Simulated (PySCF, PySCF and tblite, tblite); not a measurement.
**C₅H₈F₃O+: a path driven as a shift of bonds, and NMR exchange**

Aim: the barrier and rate of a shift of bonds in C₅H₈F₃O+ (`C[C+](CF)COC(F)F`), and what it does to NMR lines.

Computed with tblite 0.8.0 (tight binding) and PySCF 2.14.0 (DFT, with response routines of our own); each step states its level. Atoms count from 0 throughout.

## 1. The starting structure

17 atoms, charge 1, multiplicity 1; geometry from: force field or distance geometry start.

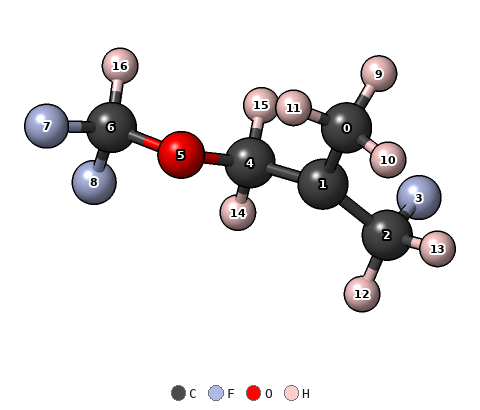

The starting geometry (carbon dark grey, fluorine light blue, oxygen red, hydrogen pink), atoms numbered.

## 2. GFN2-xTB relaxation, start minimum

Job settings and geometry (Å):

```
{"job": {"xc": "GFN2-xTB", "basis": "xTB", "kind": "relax"}, "charge": 1, "multiplicity": 1}
C     -1.152200     0.225100     1.582500
C     -0.916300    -0.135600     0.148900
C     -1.924100    -0.958800    -0.549800
F     -1.609200    -2.265200    -0.478700
C      0.486300    -0.204500    -0.347600
O      1.102700     1.048500    -0.113400
C      2.478100     1.005400    -0.460200
F      2.989000     2.252200    -0.292200
F      2.591600     0.689700    -1.768500
H     -0.964400    -0.627200     2.241700
H     -2.203200     0.537000     1.726300
H     -0.529200     1.058000     1.899500
H     -1.984300    -0.683200    -1.602200
H     -2.927200    -0.825000    -0.128300
H      0.484600    -0.394400    -1.430400
H      1.026500    -1.005800     0.168800
H      3.044300     0.295900     0.158700
```

Started as:

```
$ OMP_NUM_THREADS=1 python ens_run.py task.json out
```

This one command runs the whole study; its stages follow in the order run.

What it wrote:

```text
step      E/eV     max force
  0    -884.53922    3.454
  1    -884.83540    1.589
  2    -884.91356    0.684
  3    -884.94857    0.358
  4    -884.96164    0.284
  5    -884.97245    0.336
  6    -884.98691    0.339
  7    -885.00298    0.357
  8    -885.01726    0.370
  9    -885.03218    0.384
 10    -885.05471    0.532
 11    -885.09254    0.632
 12    -885.14223    0.721
 13    -885.18305    0.658
 14    -885.21691    0.429
 15    -885.24309    0.510
 16    -885.28892    0.699
 17    -885.32804    1.234
 18    -885.38319    0.472
 19    -885.41128    0.366
 20    -885.44491    0.477
 21    -885.46220    0.557
 22    -885.49639    0.448
 23    -885.51128    0.305
 24    -885.51739    0.424
 25    -885.53201    0.320
 26    -885.54309    0.286
 27    -885.56044    0.242
 28    -885.56798    0.257
 29    -885.57886    0.273
 30    -885.59207    0.228
 31    -885.60592    0.401
 32    -885.61956    0.409
 33    -885.62979    0.248
 34    -885.63798    0.208
 35    -885.64612    0.200
 36    -885.66055    0.322
 37    -885.67384    0.287
 38    -885.68775    0.442
 39    -885.70143    0.305
 40    -885.71616    0.279
 41    -885.72605    0.220
 42    -885.73955    0.276
 43    -885.74700    0.222
 44    -885.75471    0.241
 45    -885.75956    0.173
 46    -885.76614    0.160
 47    -885.77139    0.163
 48    -885.77744    0.232
 49    -885.78439    0.270
 50    -885.79306    0.244
 51    -885.80134    0.196
 52    -885.80765    0.174
 53    -885.81183    0.144
 54    -885.81572    0.188
 55    -885.82072    0.290
 56    -885.82628    0.270
 57    -885.83166    0.303
 58    -885.83723    0.167
 59    -885.84251    0.177
 60    -885.84810    0.185
 61    -885.85355    0.183
 62    -885.85810    0.228
 63    -885.86221    0.214
 64    -885.86693    0.205
 65    -885.87157    0.211
 66    -885.87741    0.186
 67    -885.88253    0.166
 68    -885.88547    0.142
 69    -885.88892    0.120
 70    -885.89139    0.120
 71    -885.89302    0.090
 72    -885.89411    0.083
 73    -885.89527    0.096
 74    -885.89660    0.084
 75    -885.89804    0.084
 76    -885.89914    0.061
 77    -885.90010    0.068
 78    -885.90113    0.066
 79    -885.90205    0.077
 80    -885.90286    0.111
 81    -885.90374    0.104
 82    -885.90453    0.071
 83    -885.90520    0.070
 84    -885.90586    0.059
 85    -885.90672    0.082
 86    -885.90777    0.091
 87    -885.90875    0.069
 88    -885.90952    0.056
 89    -885.91019    0.062
 90    -885.91094    0.072
 91    -885.91190    0.072
 92    -885.91302    0.086
 93    -885.91415    0.080
 94    -885.91516    0.111
 95    -885.91601    0.097
 96    -885.91680    0.064
 97    -885.91749    0.061
 98    -885.91798    0.049
 99    -885.91832    0.032
100    -885.91850    0.026
101    -885.91860    0.026
102    -885.91868    0.028
103    -885.91877    0.028
104    -885.91888    0.023
105    -885.91897    0.021
106    -885.91906    0.021
107    -885.91917    0.025
108    -885.91930    0.029
109    -885.91943    0.027
110    -885.91954    0.027
111    -885.91966    0.025
112    -885.91980    0.030
113    -885.91997    0.034
114    -885.92016    0.038
115    -885.92035    0.031
116    -885.92052    0.028
117    -885.92064    0.026
118    -885.92071    0.020
119    -885.92075    0.019
120    -885.92079    0.017
121    -885.92083    0.014
122    -885.92086    0.012
123    -885.92088    0.008
124    -885.92089    0.006
125    -885.92089    0.005
126    -885.92090    0.004
127    -885.92090    0.002
```

Gain 1.382 eV; displacement 0.89 Å root mean square.

## 3. Relaxed scan, to the middle

Job settings and geometry (Å):

```
{"job": {"xc": "GFN2-xTB", "basis": "xTB", "coordinate": [["d", [14, 4], 1], ["d", [14, 1], -1]], "kind": "drive"}, "charge": 1, "multiplicity": 1}
C     -0.903229     0.520258     1.327558
C     -0.745485    -0.332780     0.182281
C     -1.913386    -0.878044    -0.511363
F     -1.577748    -1.653768    -1.568367
C      0.571431    -0.711387    -0.324331
O      1.669860    -0.191602     0.393732
C      2.258549     0.912016    -0.132664
F      1.377519     1.949752    -0.132046
F      2.589373     0.731093    -1.417231
H     -0.205671     0.223070     2.120735
H     -1.924657     0.596441     1.690825
H     -0.536079     1.529368     1.078166
H     -2.565985    -0.065410    -0.878989
H     -2.535171    -1.485564     0.169945
H      0.642229    -0.494852    -1.408628
H      0.649066    -1.816001    -0.295162
H      3.142387     1.179440     0.460601
```

What it wrote:

```text
point  coordinate     E/eV
  0     -0.876     -885.87304
  1     -0.724     -885.74692
  2     -0.563     -885.56888
  3     -0.391     -885.37142
  4     -0.186     -885.38770
  5      0.004     -885.36732
```

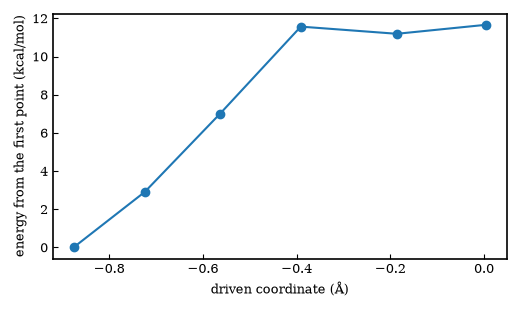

Energy along the scan.

## 4. Relaxed scan, from the middle, back

Job settings and geometry (Å):

```
{"job": {"xc": "GFN2-xTB", "basis": "xTB", "coordinate": [["d", [14, 4], 1], ["d", [14, 1], -1]], "kind": "drive"}, "charge": 1, "multiplicity": 1}
C     -1.219124     0.507613     1.446045
C     -0.841896    -0.167691     0.180363
C     -1.823292    -1.129310    -0.431673
F     -1.332737    -1.620184    -1.600757
C      0.490342    -0.139850    -0.307925
O      1.438655     0.520880     0.356579
C      2.663090     0.698554    -0.288632
F      2.463951     1.439215    -1.383991
F      3.139546    -0.477517    -0.688924
H     -1.016091    -0.174863     2.274235
H     -2.277701     0.754401     1.474448
H     -0.624539     1.400902     1.621753
H     -2.789289    -0.655005    -0.644964
H     -1.988525    -1.977866     0.246575
H     -0.463770     0.650812    -0.791983
H      0.794905    -0.795197    -1.128622
H      3.358898     1.196086     0.402689
```

What it wrote:

```text
point  coordinate     E/eV
  0     -0.134     -885.37558
  1     -0.274     -885.42823
  2     -0.414     -885.51951
  3     -0.549     -885.63911
  4     -0.673     -885.75199
  5     -0.791     -885.85197
  6     -0.900     -885.91186
  7     -1.005     -885.93200
```

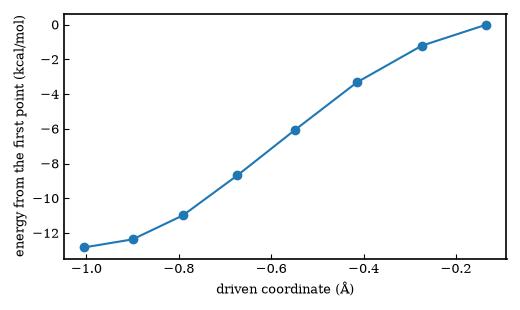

Energy along the scan.

## 5. Relaxed scan, from the middle, on

job is that of step 4.

What it wrote:

```text
point  coordinate     E/eV
  0      0.147     -885.40108
  1      0.281     -885.46056
  2      0.408     -885.52947
  3      0.534     -885.60423
  4      0.653     -885.66365
  5      0.768     -885.70171
  6      0.880     -885.71157
  7      0.990     -885.69040
```

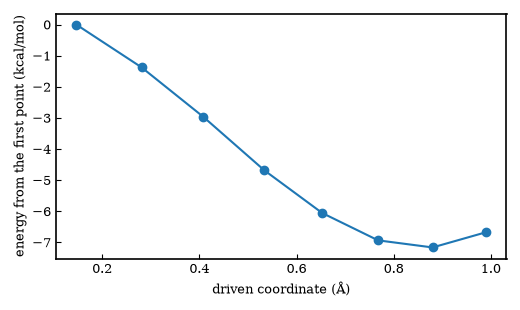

Energy along the scan.

## 6. Nudged elastic band, leg 1

Job settings and geometry (Å):

```
{"job": {"xc": "GFN2-xTB", "basis": "xTB", "kind": "neb"}, "charge": 1, "multiplicity": 1}
C     -1.137234     0.356978     1.499777
C     -0.901274    -0.239880     0.213348
C     -1.945688    -0.990204    -0.487192
F     -1.523916    -1.469754    -1.680839
C      0.393090    -0.108939    -0.427606
O      1.300564     0.637904     0.350111
C      2.532722     0.799312    -0.215753
F      2.423246     1.410992    -1.407316
F      3.096371    -0.395998    -0.458673
H     -0.371973     0.007769     2.206610
H     -2.136435     0.199817     1.895296
H     -0.895603     1.427739     1.450144
H     -2.833049    -0.358022    -0.669170
H     -2.295492    -1.845104     0.118418
H      0.262674     0.334024    -1.438405
H      0.793354    -1.119025    -0.661628
H      3.168108     1.389769     0.457891
```

What it wrote:

```text
image   E - E0 / eV
  0       0.0000
  1       0.0261
  2       0.1337
  3       0.5688
  4       0.2905
  5       0.2318
  6       0.2209
```

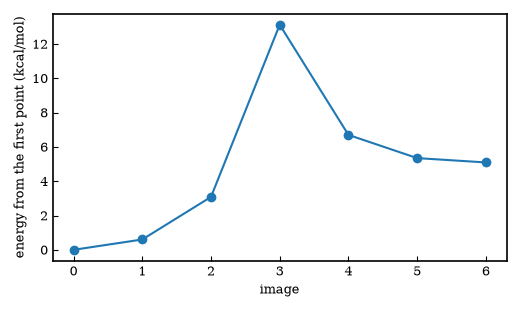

Energy along the band.

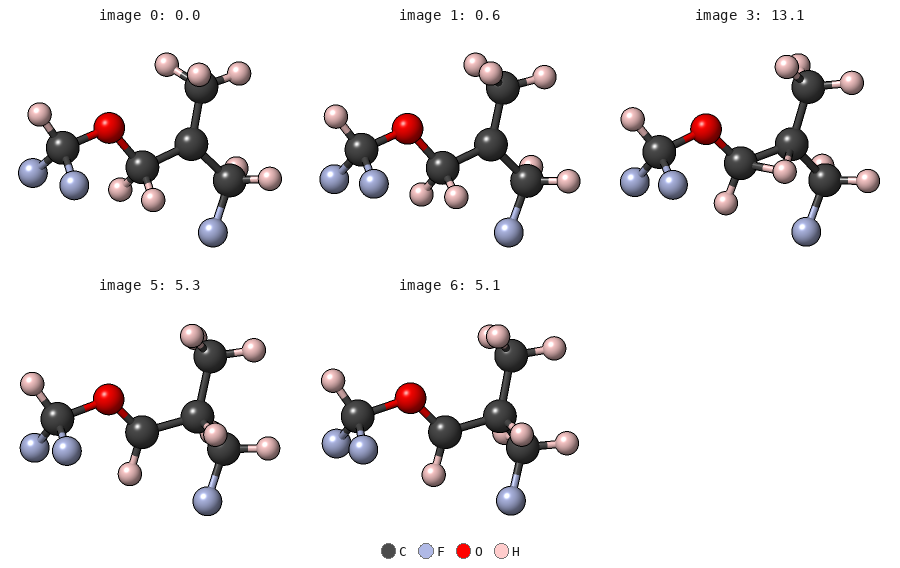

Images along the band, with energies in kcal/mol.

## 7. Saddle search, leg 1

Job settings and geometry (Å):

```
{"job": {"xc": "GFN2-xTB", "basis": "xTB", "kind": "saddle"}, "charge": 1, "multiplicity": 1}
C     -1.228714     0.505904     1.404587
C     -0.841101    -0.169796     0.145077
C     -1.806805    -1.147415    -0.462139
F     -1.330827    -1.608639    -1.649189
C      0.481586    -0.104990    -0.365333
O      1.427547     0.577355     0.291866
C      2.663942     0.699873    -0.337346
F      2.517597     1.423064    -1.451936
F      3.099908    -0.504393    -0.703612
H     -1.154890    -0.217150     2.220509
H     -2.259791     0.852922     1.382618
H     -0.562916     1.330805     1.645449
H     -2.792799    -0.702951    -0.646676
H     -1.922522    -2.008160     0.212037
H     -0.457906     0.652315    -0.858780
H      0.799389    -0.765392    -1.178638
H      3.368303     1.186649     0.351507
```

What it wrote:

```text
step      E/eV     max force
  0    -885.36553   0.0590
  1    -885.36806   0.0466
  2    -885.36815   0.0149
  3    -885.36817   0.0014
lowest wavenumbers (cm-1): -758.4 40.9 82.0 100.7 108.3 140.0
```

Point group C1; 1 imaginary mode, 758i cm⁻¹, carried by H14, C1, C4. Steps downhill from it reached both ends.

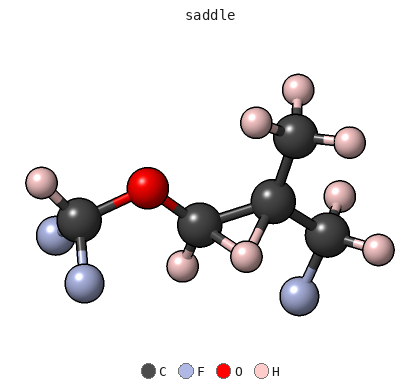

The saddle point.

## 8. DFT refinement, start: B3LYP-D3(BJ)/def2-SVP

Job settings and geometry (Å):

```
{"job": {"xc": "B3LYP", "basis": "def2-SVP", "kind": "refine"}, "charge": 1, "multiplicity": 1}
C     -1.137234     0.356978     1.499777
C     -0.901274    -0.239880     0.213348
C     -1.945688    -0.990204    -0.487192
F     -1.523916    -1.469754    -1.680839
C      0.393090    -0.108939    -0.427606
O      1.300564     0.637904     0.350111
C      2.532722     0.799312    -0.215753
F      2.423246     1.410992    -1.407316
F      3.096371    -0.395998    -0.458673
H     -0.371973     0.007769     2.206610
H     -2.136435     0.199817     1.895296
H     -0.895603     1.427739     1.450144
H     -2.833049    -0.358022    -0.669170
H     -2.295492    -1.845104     0.118418
H      0.262674     0.334024    -1.438405
H      0.793354    -1.119025    -0.661628
H      3.168108     1.389769     0.457891
```

What it wrote:

```text
step      E/eV     max force
  0    -15493.12952   1.0185
  1    -15493.20007   0.2659
  2    -15493.20359   0.1282
  3    -15493.20360   0.1275
  4    -15493.20410   0.0176
  5    -15493.20410   0.0162
  6    -15493.20410   0.0022
```

Run time: 3.4 min. Hardware: 1 thread of Arm Neoverse N1, shared host; peak memory 0.79 GiB.

The energy fell by 0.075 eV, and the atoms moved 0.03 Å (root mean square).

DFT refinement, saddle of leg 1: B3LYP-D3(BJ)/def2-SVP:

Job settings and geometry (Å):

```
{"job": {"xc": "B3LYP", "basis": "def2-SVP", "kind": "refine"}, "charge": 1, "multiplicity": 1}
C     -1.224313     0.503772     1.405422
C     -0.838074    -0.176981     0.149146
C     -1.810796    -1.143241    -0.465436
F     -1.325713    -1.617137    -1.643712
C      0.487648    -0.123569    -0.354666
O      1.438720     0.545912     0.307813
C      2.660667     0.706338    -0.341133
F      2.463906     1.418626    -1.455885
F      3.139140    -0.479528    -0.711612
H     -1.187911    -0.225181     2.218297
H     -2.243016     0.884218     1.364900
H     -0.534800     1.305105     1.658517
H     -2.786392    -0.682216    -0.664268
H     -1.953932    -2.000904     0.207468
H     -0.443039     0.652816    -0.844733
H      0.800423    -0.788759    -1.165365
H      3.357482     1.220730     0.335247
```

What it wrote:

```text
step      E/eV     max force
  0    -15492.86627   1.3520
  1    -15492.94375   0.2006
  2    -15492.94285   0.3354
  3    -15492.94515   0.0779
  4    -15492.94618   0.1396
  5    -15492.94567   0.0382
  6    -15492.94643   0.0776
  7    -15492.94605   0.0185
  8    -15492.94661   0.0094
```

Wall time 4.5 min (1 thread of Arm Neoverse N1, shared host); peak memory 0.66 GiB.

Gain 0.080 eV; displacement 0.10 Å root mean square.

## 9. DFT refinement, end: B3LYP-D3(BJ)/def2-SVP

Job settings and geometry (Å):

```
{"job": {"xc": "B3LYP", "basis": "def2-SVP", "kind": "refine"}, "charge": 1, "multiplicity": 1}
C     -1.200972     0.587709     1.384028
C     -0.926142     0.095205    -0.027624
C     -1.705928    -1.198433    -0.405994
F     -1.397202    -1.547171    -1.679734
C      0.461264     0.027360    -0.426314
O      1.380165     0.558103     0.278790
C      2.730543     0.549325    -0.193388
F      2.775769     1.270790    -1.303046
F      3.062049    -0.697734    -0.488408
H     -0.828681    -0.124097     2.116750
H     -2.268961     0.707427     1.539844
H     -0.718474     1.544624     1.564547
H     -2.784378    -1.024680    -0.351480
H     -1.419360    -2.025539     0.251429
H     -1.306797     0.846086    -0.758633
H      0.708943    -0.479893    -1.367954
H      3.379070     0.969255     0.590821
```

What it wrote:

```text
step      E/eV     max force
  0    -15493.42420   1.7841
  1    -15493.51362   0.2622
  2    -15493.51600   0.2153
  3    -15493.51802   0.0836
  4    -15493.51806   0.0287
  5    -15493.51841   0.0344
  6    -15493.51838   0.0079
```

Wall time 3.4 min (1 thread of Arm Neoverse N1, shared host); peak memory 0.66 GiB.

Gain 0.094 eV; displacement 0.05 Å root mean square.

## 10. Shieldings, start: PBE0/pcSseg-1

Job settings and geometry (Å):

```
{"job": {"kind": "nmr", "xc": "PBE0", "basis": "pcSseg-1", "pop": false}, "charge": 1, "multiplicity": 1}
C     -1.151385     0.348293     1.508070
C     -0.895579    -0.237837     0.205678
C     -1.933458    -0.995535    -0.508243
F     -1.510418    -1.466135    -1.703953
C      0.399450    -0.093150    -0.436495
O      1.290322     0.647625     0.328267
C      2.558520     0.800524    -0.225738
F      2.450935     1.386890    -1.427558
F      3.113311    -0.407174    -0.407220
H     -0.366949    -0.018204     2.203511
H     -2.159720     0.180880     1.904824
H     -0.904692     1.429328     1.447200
H     -2.819886    -0.333035    -0.628718
H     -2.270823    -1.825004     0.152704
H      0.216513     0.330438    -1.454349
H      0.759240    -1.123595    -0.678560
H      3.154082     1.413068     0.465591
```

What it wrote:

```text
coarse grid: 14736 points
cycle   1  E = -568.8736610437  dE =  1.634e+00  |g| = 9.806e-01  |ddm| = 3.508e+00
cycle   2  E = -568.6596431635  dE =  2.140e-01  |g| = 1.498e+00  |ddm| = 1.591e+00
cycle   3  E = -569.0397438972  dE = -3.801e-01  |g| = 1.519e-01  |ddm| = 1.038e+00
cycle   4  E = -569.0435145108  dE = -3.771e-03  |g| = 7.384e-02  |ddm| = 1.651e-01
cycle   5  E = -569.0445231029  dE = -1.009e-03  |g| = 1.596e-02  |ddm| = 5.568e-02
cycle   6  E = -569.0445571804  dE = -3.408e-05  |g| = 4.572e-03  |ddm| = 1.077e-02
cycle   7  E = -569.0445614406  dE = -4.260e-06  |g| = 1.179e-03  |ddm| = 4.115e-03
final grid: 145040 points
cycle   8  E = -569.1259420170  dE = -5.668e-05  |g| = 9.803e-03  |ddm| = 3.474e-02
cycle   9  E = -569.1259296738  dE =  1.234e-05  |g| = 1.309e-02  |ddm| = 1.423e-02
cycle  10  E = -569.1259610561  dE = -3.138e-05  |g| = 1.441e-03  |ddm| = 8.407e-03
cycle  11  E = -569.1259614463  dE = -3.902e-07  |g| = 2.708e-04  |ddm| = 1.222e-03
cycle  12  E = -569.1259614554  dE = -9.072e-09  |g| = 1.434e-04  |ddm| = 2.105e-04
cycle  13  E = -569.1259614583  dE = -2.933e-09  |g| = 1.697e-05  |ddm| = 8.027e-05
cycle  14  E = -569.1259614584  dE = -5.230e-11  |g| = 6.887e-06  |ddm| = 1.687e-05
converged SCF energy = -569.1259614584

GIAO shielding tensors (ppm)
atom      isotropic    diamagn.    paramagn.     s11        s22        s33       span
  0 C      142.918     250.072    -107.153     96.523    153.476    178.757     82.234
  1 C     -148.539     269.376    -417.916   -310.511   -273.058    137.950    448.461
  2 C       86.982     241.440    -154.458     64.409     77.499    119.038     54.628
  3 F      385.509     473.211     -87.702    331.439    406.773    418.316     86.877
  4 C      102.880     252.033    -149.153     68.461    119.020    121.158     52.697
  5 O      202.390     401.117    -198.727    127.046    232.944    247.180    120.134
  6 C       63.292     234.483    -171.191     49.322     66.529     74.025     24.703
  7 F      275.707     471.726    -196.019    177.396    300.681    349.044    171.648
  8 F      275.768     471.597    -195.828    175.796    301.366    350.144    174.348
  9 H       26.799      28.332      -1.533     22.252     26.709     31.437      9.186
 10 H       27.441      27.665      -0.224     23.684     26.840     31.799      8.115
 11 H       26.792      28.358      -1.567     22.241     26.704     31.430      9.189
 12 H       24.603      25.378      -0.775     20.724     24.814     28.270      7.546
 13 H       24.601      25.361      -0.761     20.726     24.804     28.273      7.547
 14 H       24.503      30.269      -5.767     18.758     25.088     29.663     10.905
 15 H       24.525      30.249      -5.724     18.796     25.142     29.638     10.842
 16 H       24.612      25.020      -0.407     21.410     22.606     29.821      8.410
```

Wall time 43 s (1 thread of Arm Neoverse N1, shared host); peak memory 0.88 GiB.

Key values: HOMO -14.04 eV, LUMO -8.92 eV.

## 11. Shieldings, saddle of leg 1: PBE0/pcSseg-1

Job settings and geometry (Å):

```
{"job": {"kind": "nmr", "xc": "PBE0", "basis": "pcSseg-1", "pop": false}, "charge": 1, "multiplicity": 1}
C     -1.217624     0.507561     1.407326
C     -0.820872    -0.234887     0.185076
C     -1.816137    -1.130359    -0.497228
F     -1.294526    -1.682368    -1.626488
C      0.492280    -0.188417    -0.325199
O      1.444209     0.458021     0.356586
C      2.645807     0.726913    -0.350575
F      2.352101     1.519127    -1.382371
F      3.138051    -0.418442    -0.818743
H     -1.078306    -0.189871     2.256402
H     -2.274065     0.809076     1.385831
H     -0.564534     1.369891     1.595513
H     -2.739148    -0.573051    -0.735042
H     -2.078072    -1.918297     0.237123
H     -0.305916     0.604423    -0.911318
H      0.785332    -0.868494    -1.136635
H      3.331419     1.209175     0.359743
```

What it wrote:

```text
coarse grid: 14736 points
cycle   1  E = -568.8651411879  dE =  1.695e+00  |g| = 9.767e-01  |ddm| = 3.513e+00
cycle   2  E = -568.7075717946  dE =  1.576e-01  |g| = 1.416e+00  |ddm| = 1.626e+00
cycle   3  E = -569.0340600375  dE = -3.265e-01  |g| = 1.109e-01  |ddm| = 9.637e-01
cycle   4  E = -569.0355607544  dE = -1.501e-03  |g| = 6.712e-02  |ddm| = 1.302e-01
cycle   5  E = -569.0364242293  dE = -8.635e-04  |g| = 1.527e-02  |ddm| = 5.705e-02
cycle   6  E = -569.0364596633  dE = -3.543e-05  |g| = 3.521e-03  |ddm| = 1.159e-02
cycle   7  E = -569.0364618973  dE = -2.234e-06  |g| = 1.118e-03  |ddm| = 3.242e-03
final grid: 145040 points
cycle   8  E = -569.1175800246  dE = -5.117e-05  |g| = 1.053e-02  |ddm| = 3.172e-02
cycle   9  E = -569.1175584037  dE =  2.162e-05  |g| = 1.531e-02  |ddm| = 1.671e-02
cycle  10  E = -569.1176015276  dE = -4.312e-05  |g| = 1.706e-03  |ddm| = 1.047e-02
cycle  11  E = -569.1176020993  dE = -5.717e-07  |g| = 3.180e-04  |ddm| = 1.344e-03
cycle  12  E = -569.1176021116  dE = -1.232e-08  |g| = 1.453e-04  |ddm| = 2.413e-04
cycle  13  E = -569.1176021146  dE = -2.964e-09  |g| = 2.082e-05  |ddm| = 8.288e-05
cycle  14  E = -569.1176021147  dE = -7.435e-11  |g| = 8.221e-06  |ddm| = 2.037e-05
converged SCF energy = -569.1176021147

GIAO shielding tensors (ppm)
atom      isotropic    diamagn.    paramagn.     s11        s22        s33       span
  0 C      166.077     246.983     -80.907    141.966    177.768    178.496     36.529
  1 C      -18.157     269.301    -287.458   -118.978    -76.423    140.931    259.909
  2 C       99.190     239.487    -140.297     75.081     78.179    144.310     69.229
  3 F      412.763     473.516     -60.752    370.527    422.431    445.331     74.803
  4 C       61.322     255.188    -193.866      8.932     49.632    125.401    116.469
  5 O      141.295     400.379    -259.084     75.673     97.522    250.690    175.018
  6 C       62.752     234.791    -172.039     49.922     66.667     71.666     21.744
  7 F      265.462     471.770    -206.308    183.877    281.602    330.907    147.030
  8 F      275.679     470.862    -195.182    179.368    296.630    351.040    171.672
  9 H       28.548      27.219       1.329     24.797     25.300     35.547     10.750
 10 H       28.501      27.447       1.054     23.903     26.954     34.648     10.745
 11 H       27.614      29.253      -1.640     22.655     27.934     32.252      9.596
 12 H       25.361      26.124      -0.763     21.297     25.678     29.108      7.812
 13 H       25.521      25.978      -0.457     21.551     25.911     29.101      7.550
 14 H       26.875      30.263      -3.387     22.424     27.483     30.720      8.296
 15 H       23.084      31.469      -8.385     17.774     22.458     29.021     11.247
 16 H       24.446      24.803      -0.358     21.410     22.430     29.497      8.087
```

Run time: 42 s. Hardware: 1 thread of Arm Neoverse N1, shared host; peak memory 0.88 GiB.

This run: HOMO -14.61 eV, LUMO -7.29 eV.

(Part 1 of 2 ends here.)
